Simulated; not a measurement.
CH₃F₃Sn (SMILES F[C](F)(F)[SnH3])

```xyz
8

F     0.7990   -1.0261    1.5644
C     0.8055   -0.7200    0.2549
F     0.6844   -1.8800   -0.4145
F     2.0296   -0.2378   -0.0240
Sn   -0.7879    0.7103   -0.2705
H    -0.5126    2.1163    0.6431
H    -0.6593    1.0049   -1.9391
H    -2.2666   -0.0249    0.1299
```

Geometry: PBE0-D4/def2-TZVP; core potentials replace the inner electrons of Sn.

Theory: RKS PBE0-D4/def2-TZVPP.

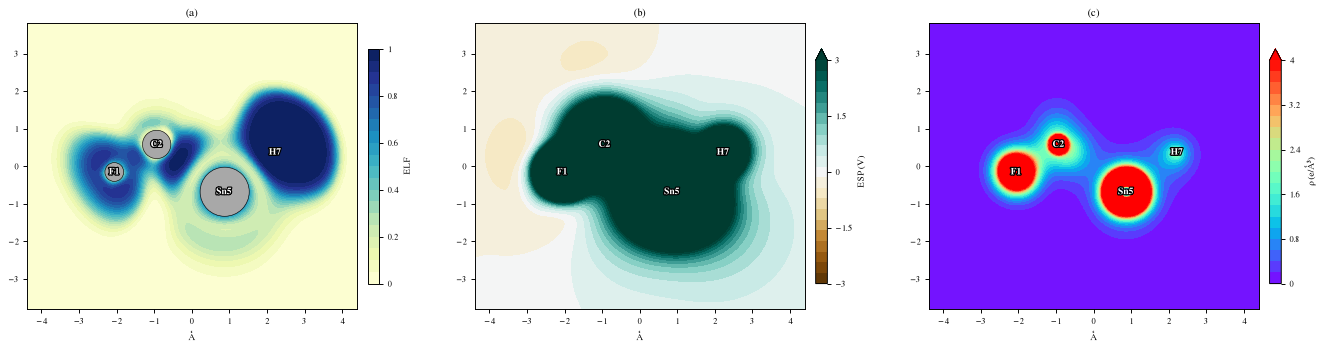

Figure 1. (a) electron localisation function; (b) molecular electrostatic potential; (c) electron density on the plane of atoms F1, C2 and Sn5. Grey discs cover the atomic cores in the ELF map.

Describe what can be read from this map.

- The section cuts through F, C, Sn and H sites.
- C–F (1.34 Å): ρ is about 2.3 e/Å³ halfway, with its minimum of 1.9 e/Å³ about 0.5 Å from C; the ELF peaks at about 0.85 between the atoms: a shared but strongly polarised pair.
- C–Sn (2.20 Å): ρ is about 0.69 e/Å³ halfway; the ELF peaks at about 1 in the valence shell of C, 0.7 Å from its nucleus, and drops to about 0.20 between the two atoms.
- Sn–H (1.70 Å): ρ is about 1.2 e/Å³ halfway; the ELF climbs to about 1 towards the hydrogen.
- The ELF also peaks beside F1, away from the bonds: lone-pair regions.
- In this plane, outside the dense part of the molecule, the potential is most negative (−0.6 V) near F1.

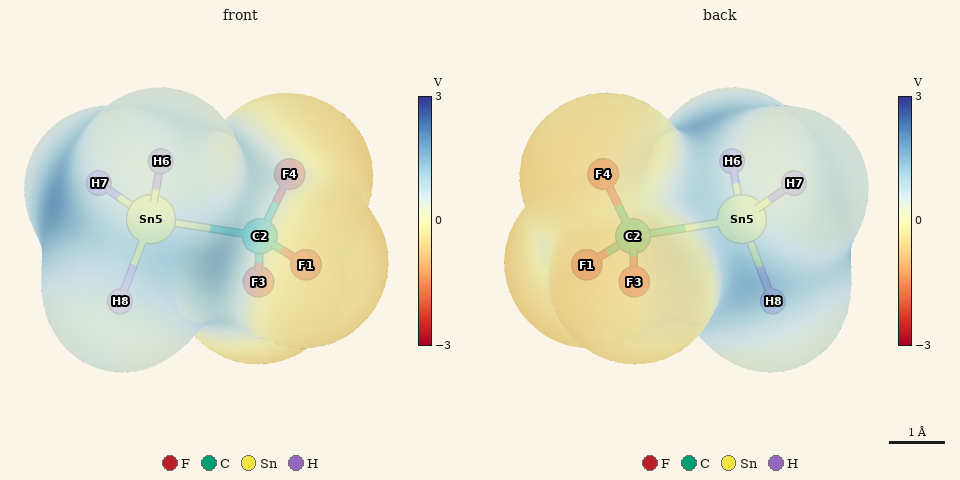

Figure 2. The electrostatic potential painted on the density surface at 0.002 e/bohr³, seen from the front and from behind; the colour scale runs from red (negative) to blue (positive).

Which sites attract a positive test charge, and which a negative one?

A positive charge is drawn to the negative regions and a negative charge to the positive ones. The most negative region (about −0.6 V) lies over F1, F3 and F4, the most positive (about +2.0 V) over Sn5.

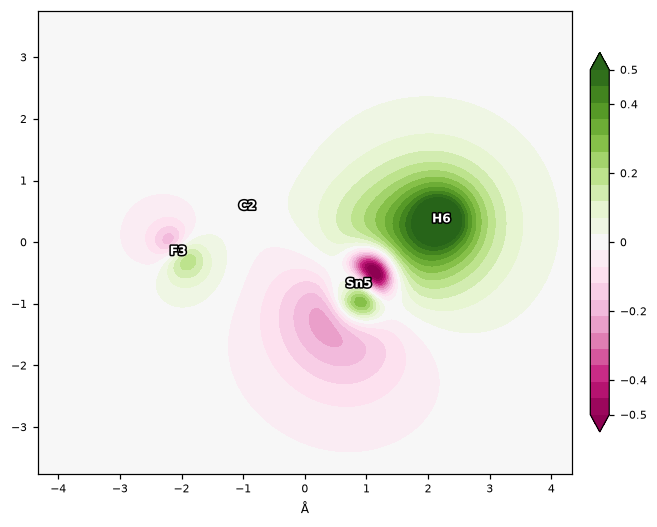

Figure 3. The HOMO−1 on the plane of atoms F3, C2 and Sn5 (values in Å⁻³ᐟ²; the overall sign is arbitrary).

What is the character of this orbital?

It lies mainly on Sn5 (about 45 %), H6 (about 35 %) and H7 (about 15 %). It is one of a degenerate set, so its orientation is arbitrary. Its energy is −9.73 eV.

Time and hardware: a run of the PBE0-D4/def2-TZVPP single point behind this (8 atoms in its input) took 2.4 s of wall time on 4 threads of Arm Neoverse V1. Command: `dft run in.yaml --threads 4 --pin off --events-out ev --progress --plain --max-ram 10444MiB`. The host was shared, and the program was a development build.
